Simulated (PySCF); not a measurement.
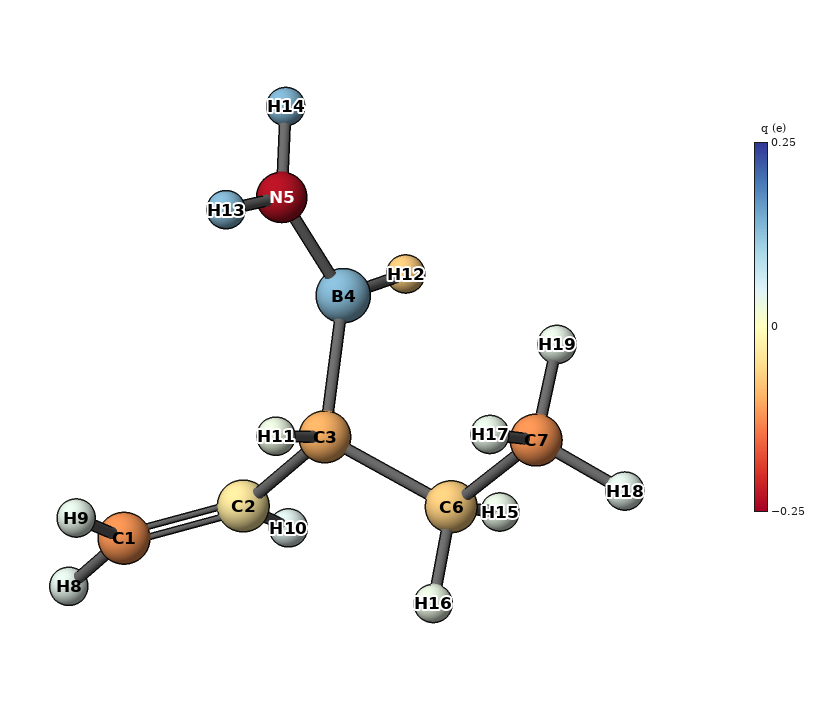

Atoms are coloured by their Hirshfeld charges. The computed structure is the end point of a GFN2-xTB optimisation. No frequency run is at hand to confirm it as a minimum. Properties computed with PBE0/pcSseg-1, gas phase (PySCF 2.14.0).

List the Hirshfeld charges.

```csv
atom,value (e)
C1,−0.12
C2,−0.03
C3,−0.09
B4,0.13
N5,−0.23
C6,−0.06
C7,−0.12
H8,0.04
H9,0.04
H10,0.04
H11,0.03
H12,−0.07
H13,0.13
H14,0.13
H15,0.04
H16,0.03
H17,0.04
H18,0.04
H19,0.04
```

The geometry is semi-empirical. Around B such bond lengths and angles can be off by a tenth of an ångström or more and by several degrees, and values that hang on the shape move with them.

Time and hardware: the PBE0/pcSseg-1 NMR shielding run behind this (19 atoms in its input) took 29 s (wall time) on one thread of Arm Neoverse V1, with a peak memory of 0.82 GiB. The host was shared, so the time is rough.
